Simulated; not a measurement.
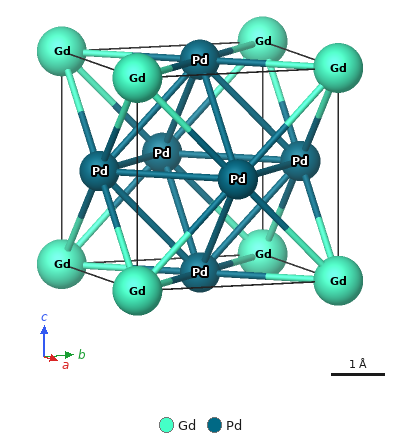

*The structure as given in the input (ball-and-stick view of the cell of the calculation, seen slightly off an axis). An atom can appear more than once, as a periodic image.*

Near neighbours in the periodic cell (some may lie outside the picture): Gd has 12 Pd at 2.88 Å; Pd has 4 Gd at 2.88 Å and 8 Pd at 2.88 Å.

**Single-point calculation of GdPd3**

- system: GdPd3 (4 atoms in the cell)
- method: DFT PBE+U, scalar-relativistic, plane waves, PAW, Ueff = 6 eV on Gd f, spin-polarised

It belongs to a series of runs on one base structure; here: coarse mesh, to find the state of the open shells. Figures and captions count atoms from 1; the log counts them from 0 in places.

## The program's output
```
Gd: projections on atomic orbitals take those of the free atom [Kr 4d10] 4f7 5s2 5p6 5d1 6s2, of charge +0.00 (hamiltonian.pseudopotentials.projection_atoms); the dataset's partial waves leave at most 2.5e-4 of an orbital's norm unspanned inside its sphere
Pd: projections on atomic orbitals take those of the free atom [Ar 3d10] 4s2 4p6 4d10, of charge +0.00 (hamiltonian.pseudopotentials.projection_atoms); the dataset's partial waves leave at most 1.0e-5 of an orbital's norm unspanned inside its sphere
Engine: dft, aarch64-unknown-linux-gnu
Pseudopotentials: kind: paw
Pseudopotential: Gd, paw, valence charge 18, recommended cutoff 420 eV (normal), Gd.paw
Pseudopotential: Pd, paw, valence charge 18, recommended cutoff 420 eV (normal), Pd.paw
Functional definition: PBE
  parameter kappa = 0.804
  parameter beta = 0.06672455060314922
  exchange = pbe_x(kappa = kappa, mu = beta*pi^2/3)
  correlation = pbe_c(beta = beta)
Crystal: 4 atoms, lattice volume = 67.917 Å³
Basis set: ecut = 420 eV, 1357 PW (Γ), exchange–correlation on 60×60×60 points (8 copies of the dense FFT grid, shifted against one another)
Bands: 48, of which v1, the nominal top of the filled ones, is band 36 counted from 1 (35 counted from 0)
Symmetry: 48 space group operations
Space group: Pm-3m (ITA 221), of the structure as read, at distance tolerance 4.1e-5 Å
Magnetic group: BNS 221.92 (UNI 1594), of the structure as read, at distance tolerance 4.1e-5 Å
k-points: 10 of 64
Non-local potential: Gd, projectors of the file, l = 0: 3, l = 1: 2, l = 2: 2, l = 3: 3
Non-local potential: Pd, projectors of the file, l = 0: 2, l = 1: 2, l = 2: 2, l = 3: 1
PAW form: soft (Blöchl's): semilocal exchange-correlation on the pseudo side does not see the compensation charge
PAW one-centre angular grid: Gd, 590 points (default); XC on 64 Gauss nodes
PAW one-centre angular grid: Pd, 590 points (default); XC on 64 Gauss nodes
Initial density: superposition of atomic densities (chi_scale 0.1, normalization cell, long waves kept (reshape's long-wave potential 0.00 eV rms))
Starting moments: Σ|m| = 7 μB on 1 of 4 sites
Initial wavefunctions: pseudopotential atomic-orbital guess
Functional: x = pbe(κ = 0.804, μ = 0.2195149727645171), c = pbe(β = 0.06672455060314922)
SCF iter   1: F=—  HF=-30270.084793 eV  |F-HF|=—  |Δ(HF+E_count)|=         —  Δρ=1.72e-1 (↑1.72e-1 ↓1.63e-1)  dr2=1.25e2  dr2_m=1.40e-1  M=7.117 μB ∫|m|=7.410 μB  β_m=0.30  ethr=3.10e-3  ⟨swp⟩=6.2  Hψ=3427  notcnv=0
Mixer restart at iter 1: flushing history
preconditioner: auto → Kerker (q_TF=auto, 2.755 Å⁻¹)  [metal: Δε(μ)=0.022 eV  Ē_g=9.470 eV  σ=0.050 eV  W_gap=0.25  n_scr=26 (ndim 8)  ℏωp=30.6 eV  f_vac=0.000  D(μ)=5.73/eV (n_scr^D=80)]
spin=Collinear: Kerker preconditioning applied to the charge; magnetization (m = ρ↑ − ρ↓) channel mixes plain (no charge-response kernel on spin).
SCF iter   2: F=—  HF=-30254.472554 eV  |F-HF|=—  |Δ(HF+E_count)|=    1.56e1  Δρ=4.93e-2 (↑4.65e-2 ↓4.93e-2)  dr2=9.49e0  dr2_m=1.34e-1  M=7.083 μB ∫|m|=7.172 μB  β_m=0.35  ethr=3.10e-3  ⟨swp⟩=3.5  Hψ=2254  notcnv=0  defer=54
SCF iter   3: F=—  HF=-30253.298815 eV  |F-HF|=—  |Δ(HF+E_count)|=    1.17e0  Δρ=2.42e-2 (↑1.89e-2 ↓2.42e-2)  dr2=5.80e-1  dr2_m=1.08e-1  M=7.094 μB ∫|m|=7.198 μB  β_m=0.53  ethr=3.10e-3  ⟨swp⟩=2.5  Hψ=1763  notcnv=0  defer=59
SCF iter   4: F=—  HF=-30253.696229 eV  |F-HF|=—  |Δ(HF+E_count)|=   3.97e-1  Δρ=1.22e-2 (↑6.70e-3 ↓1.22e-2)  dr2=1.30e-1  dr2_m=2.72e-2  M=7.094 μB ∫|m|=7.263 μB  β_m=0.70  ethr=8.06e-4  ⟨swp⟩=2.5  Hψ=1697  notcnv=0  defer=59
SCF iter   5: F=—  HF=-30253.871153 eV  |F-HF|=—  |Δ(HF+E_count)|=   1.75e-1  Δρ=1.94e-3 (↑1.94e-3 ↓1.76e-3)  dr2=9.60e-3  dr2_m=7.50e-5  M=7.094 μB ∫|m|=7.303 μB  β_m=0.81  ethr=1.81e-4  ⟨swp⟩=2.6  Hψ=1704  notcnv=0  defer=59
SCF iter   6: F=—  HF=-30253.867069 eV  |F-HF|=—  |Δ(HF+E_count)|=   4.08e-3  Δρ=7.93e-4 (↑6.14e-4 ↓7.93e-4)  dr2=1.77e-3  dr2_m=1.33e-5  M=7.094 μB ∫|m|=7.304 μB  β_m=0.90  ethr=1.33e-5  ⟨swp⟩=2.1  Hψ=1513  notcnv=0  defer=56
SCF iter   7: F=—  HF=-30253.866705 eV  |F-HF|=—  |Δ(HF+E_count)|=   3.64e-4  Δρ=3.53e-4 (↑3.34e-4 ↓3.53e-4)  dr2=3.42e-4  dr2_m=2.75e-6  M=7.094 μB ∫|m|=7.307 μB  β_m=0.95  ethr=2.46e-6  ⟨swp⟩=2.0  Hψ=1485  notcnv=0  defer=56
SCF iter   8: F=—  HF=-30253.866658 eV  |F-HF|=—  |Δ(HF+E_count)|=   4.69e-5  Δρ=1.50e-4 (↑1.03e-4 ↓1.50e-4)  dr2=4.28e-5  dr2_m=1.37e-6  M=7.094 μB ∫|m|=7.306 μB  β_m=0.97  ethr=4.75e-7  ⟨swp⟩=2.2  Hψ=1397  notcnv=0  defer=56
SCF iter   9: F=—  HF=-30253.866652 eV  |F-HF|=—  |Δ(HF+E_count)|=   6.83e-6  Δρ=3.73e-5 (↑2.42e-5 ↓3.73e-5)  dr2=3.00e-6  dr2_m=1.67e-7  M=7.094 μB ∫|m|=7.305 μB  β_m=0.99  ethr=5.94e-8  ⟨swp⟩=1.9  Hψ=1377  notcnv=0  defer=56
SCF iter  10: F=—  HF=-30253.866652 eV  |F-HF|=—  |Δ(HF+E_count)|=   5.90e-8  Δρ=7.60e-6 (↑6.21e-6 ↓7.60e-6)  dr2=1.70e-7  dr2_m=3.62e-9  M=7.094 μB ∫|m|=7.305 μB  β_m=0.99  ethr=4.16e-9  ⟨swp⟩=2.1  Hψ=1466  notcnv=0  defer=56
SCF iter  11: F=-30253.866652 eV  HF=-30253.866652 eV  |F-HF|=1.82e-8  |Δ(HF+E_count)|=   5.85e-9  Δρ=2.88e-6 (↑2.00e-6 ↓2.88e-6)  dr2=2.67e-8  dr2_m=2.90e-10  M=7.094 μB ∫|m|=7.305 μB  ethr=1.39e-10  ⟨swp⟩=9.8  Hψ=4174  notcnv=0
SCF 1 converged in 11 iterations: F = -30253.866652 eV  dr2 = 2.67e-8
  greatest PAW one-centre occupation: 0.999 electrons in one spin orbital (limit 2), on the Gd atom at site 0 (counted from 0), in its partial waves of l = 0
```

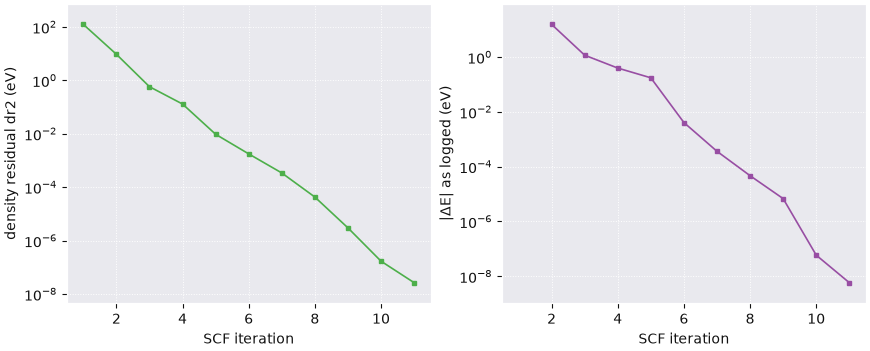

*Convergence of the self-consistent field: density residual dr2 and size of the energy change against the SCF iteration.*

The residual falls at every step.

```
SCF converged after 11 iterations
Magnetization: 7.0937 μB (39.5469 up, 32.4531 down)
Absolute magnetization: 7.3047 μB (∫|ρ↑−ρ↓|, with the PAW one-centre terms)
Spin contamination: 0.0148 ħ² per cell (⟨S²⟩ above its minimum at these occupations)
Per-site moments (μB) at R_I (Å): [(7.0296229618452175, 1.1900600585827537), (-0.02841773970962393, 1.1900600585827537), (-0.028417739709626997, 1.1900600585827537), (-0.028417739709624495, 1.1900600585827537)]
Free energy (F): -30253.866652 eV
Harris-Foulkes:  -30253.866652 eV  (|F-HF|=1.82e-8)
Internal energy: -30253.865209 eV  (E = F + TS)
E sigma→0 (E₀):  -30253.865930 eV
Entropy (-TS):   -0.001443 eV (-0.361 meV/atom)
Fermi energy:    19.240776 eV
--- Per-component energies (eV) ---
  E_band       = -377.949319
  E_kinetic    = 1958.347661
  E_local      = -7173.221751  (includes V_loc(G=0)·N_el)
  E_nonlocal   = 936.499715
  E_hartree    = 2955.319977
  E_xc         = -744.792847
  E_vxc        = -895.027468  (∫ρ·V_xc dr)
  E_hubbard    = 0.131829  (on-site DFT+U / exact-exchange correction)
  E_vhub       = -20.855909  (the Hubbard potential's part of the band-sum identity)
  E_paw        = -17700.553479  (= ΣΔE_a)
  E_vpaw       = -1094.334919  (= ΣTr[D̂ρ^β])
  E_aug_tail   = 0.000555  (compensation charges beyond the density's cutoff)
  E_ewald      = -10485.596868
  E_smearing   = -0.001443  (= −TS)
  E_closure    = 0.000000  (closes the sum)
  Σ components = -30253.866652   (vs F -30253.866652, Δ=0.00e0)
--- Forces (eV/Å), atoms counted from 1 ---
  atom   1  Gd    -0.00000000     0.00000000    -0.00000000
  atom   2  Pd     0.00000000     0.00000000     0.00000000
  atom   3  Pd     0.00000000    -0.00000000     0.00000000
  atom   4  Pd    -0.00000000    -0.00000000     0.00000000
  max |Σ_I F_I| component: 5.13e-29 eV/Å
--- Stress (GPa, compression-positive) ---
        8.024163       0.000000       0.000000
        0.000000       8.024163       0.000000
        0.000000       0.000000       8.024163
  P = ⅓ Tr σ = 8.0242 GPa (80.242 kbar)
--- Band table (eV; the first three rows and the last of 20) ---
  k-point 0 ↑: bands = ["-64.9764", "-64.9476", "-64.9476", "-30.8065", "-30.8065", "-30.8065", "-30.7450", "-30.7450", "-30.7450", "-30.5718", "-30.5718", "-30.5718", "-25.5139", "-2.9348", "-2.9348", "-2.9348", "11.8158", "11.8158", "11.8158", "11.8342", "11.8342", "11.8342", "11.8357", "12.5607", "13.9737", "13.9737", "14.4281", "14.5080", "14.5080", "14.5080", "16.5896", "16.5896", "16.5896", "17.9013", "17.9013", "18.4245", "18.8817", "18.8817", "18.8817", "22.4532", "22.4532", "22.7406", "22.7406", "22.7406", "24.9291", "24.9291", "24.9291", "29.7676"]
  k-point 1 ↑: bands = ["-64.9728", "-64.9513", "-64.9478", "-30.7949", "-30.7949", "-30.7929", "-30.7489", "-30.7489", "-30.7456", "-30.5894", "-30.5792", "-30.5792", "-25.5073", "-3.0260", "-2.9443", "-2.9443", "11.7896", "11.7916", "11.8093", "11.8093", "11.8164", "11.8354", "11.8354", "13.3280", "14.4451", "14.4642", "14.7815", "14.7911", "14.9577", "14.9577", "16.2786", "16.8366", "16.8366", "17.5698", "17.8997", "17.8997", "17.9208", "18.0777", "18.8828", "19.7327", "21.8701", "21.8701", "22.0438", "23.4208", "24.7703", "26.0767", "26.0767", "27.8759"]
  k-point 2 ↑: bands = ["-64.9668", "-64.9572", "-64.9481", "-30.7780", "-30.7780", "-30.7764", "-30.7578", "-30.7578", "-30.7462", "-30.6098", "-30.5870", "-30.5870", "-25.5008", "-3.1150", "-2.9538", "-2.9538", "11.7583", "11.7675", "11.7983", "11.8029", "11.8029", "11.8364", "11.8364", "14.7141", "14.7833", "15.1702", "15.2717", "15.2985", "15.7226", "16.0824", "16.0824", "16.2412", "16.2412", "17.3211", "17.3238", "17.3238", "17.3651", "17.4600", "18.0670", "18.8838", "20.9310", "20.9310", "21.6148", "23.1453", "24.6288", "27.1036", "28.1825", "28.1825"]
  k-point 9 ↓: bands = ["-64.9861", "-64.9861", "-64.9861", "-30.8621", "-30.8621", "-30.8621", "-30.7799", "-30.7153", "-30.7153", "-30.7153", "-30.5681", "-30.5681", "-22.4048", "-0.8213", "-0.8213", "-0.8213", "14.2841", "14.2841", "14.2841", "14.7055", "16.0796", "16.0796", "16.0796", "16.7433", "16.7433", "16.7433", "16.9307", "16.9307", "18.5291", "18.5291", "18.5291", "19.6117", "21.4167", "21.4167", "21.4167", "21.7851", "21.7851", "21.7851", "23.0418", "23.0418", "23.0418", "23.1125", "23.1125", "23.1125", "23.1801", "25.5975", "25.5975", "29.5674"]
Occupation matrices written to [file]
--- Löwdin populations: 4 sites ---
  site symbol       q [e]    m [muB]
     0     Gd     19.0727     7.1750
     1     Pd     17.3825    -0.0275
     2     Pd     17.3825    -0.0275
     3     Pd     17.3825    -0.0275
  spilling = 0.010831 (of n_electrons = 72.000000)
--- Occupation matrices: 1 shell (run DFT+U table (all-electron-ortho-atomic); ε = 7.61e-4) ---
  Gd0 f_4F: site group Oh (m-3m)
  Gd0 f_4F up     Tr n = 6.9978  λ = 1.000 1.000 1.000 1.000 1.000 1.000 1.000  [7× z3 0.14 (T1u 0.43) T1u(0.43)]
  Gd0 f_4F dn     Tr n = 0.0420  λ = 0.004 0.004 0.004 0.006 0.008 0.008 0.008  [3× z3 0.33 (T1u 1.00) T1u(1.00) | xyz 1.00 (A2u 1.00) A2u(1.00) | 3× z(x2-y2) 0.33 (T2u 1.00) T2u(1.00)]
  Tr n, λ and their labels are of the run-group-symmetrised matrices; stabiliser: 48 of 96 elements of G0×{1,Θ} (closed), max defect 4.2e-15 at τ = 1.6e-4
```

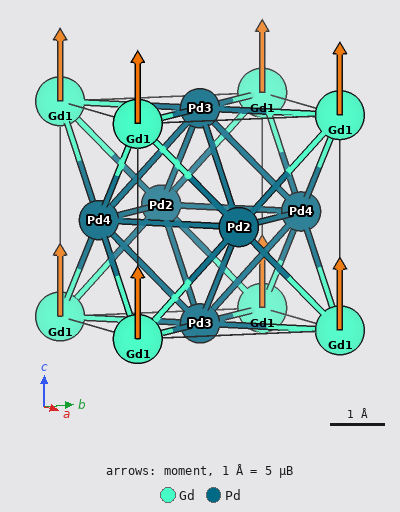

*Magnetic moments of the sites as orange arrows (ball-and-stick view of the cell of the calculation, seen slightly off an axis; atoms are numbered from 1 in the order of the input); small moments hardly show. The run is collinear, so the axis drawn is arbitrary.*

Site moments: Gd1 (7.03 μB). They are counted near the atoms and needn't add up to the moment of the cell.

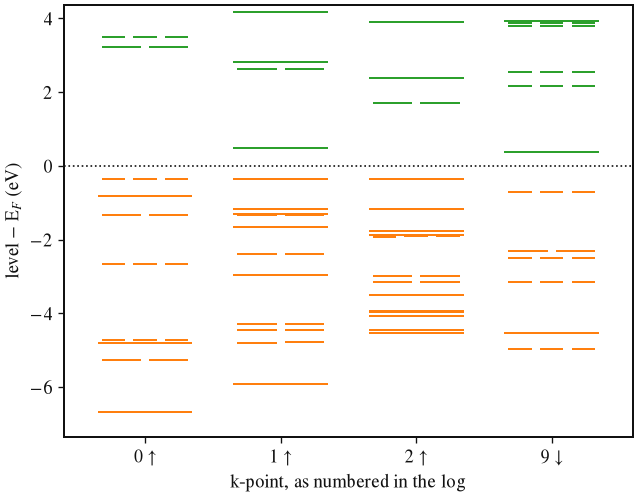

*Kohn–Sham levels near the Fermi level (dotted) at the few k-points that the log prints; levels within 0.02 eV of each other stand side by side.*

The system is metallic on the full mesh.

The run was set up as follows.

## Input file
```yaml
crystal:
  lattice:
    - [4.0799977573, 0.0, 0.0]
    - [0.0, 4.0799977573, 0.0]
    - [0.0, 0.0, 4.0799977573]
  atoms:
    - { symbol: Gd, position: [0.0, 0.0, 0.0], spin: 7.0 }
    - { symbol: Pd, position: [0.0, 0.5, 0.5] }
    - { symbol: Pd, position: [0.5, 0.5, 0.0] }
    - { symbol: Pd, position: [0.5, 0.0, 0.5] }
basis:
  ecutwfc: 420
  ecutrho_ratio: 4
kpoints:
  mp_grid: { grid: [4, 4, 4] }
hamiltonian:
  xc: pbe
  hubbard: { sites: [{ species: Gd, l: f, u_eff: 6.0 }] }
scf:
  occupations: { method: gaussian, width: 0.05 }
output:
  forces: true
  stress: true
  eigenvalues: true
  populations: true
  hubbard: { sites: [{ species: Gd, l: f }] }
magnetization:
  spin_polarized: true
```

Launched with:
```bash
dft run input.yaml --threads 4 --pin off --max-ram 9216MiB --backend cpu --events-out ev --progress --plain --runs-dir out
```

## Summary

```csv
quantity,value
outcome,converged
space group (tolerance 0.01 Å),Pm-3m (221)
electrons treated,72
free energy,−30253.8667 eV
Fermi energy,19.241 eV
gap on the k-point mesh,none (metallic)
net moment of the cell,7.09 μB
integrated absolute moment,7.30 μB
pressure,8.02 GPa
largest force (length of the vector),under 0.001 eV/Å
hardware,"4 threads of Arm Neoverse V1, 24 GiB of memory available, shared host"
wall time,3.4 s (CPU time 9.9 s)
peak memory,0.49 GiB
```

## Remarks

DFT+U on an f shell has many self-consistent states, and spin–orbit coupling is left out here. The cell is under a pressure of 8.0 GPa at this level, so it is not at its equilibrium volume.
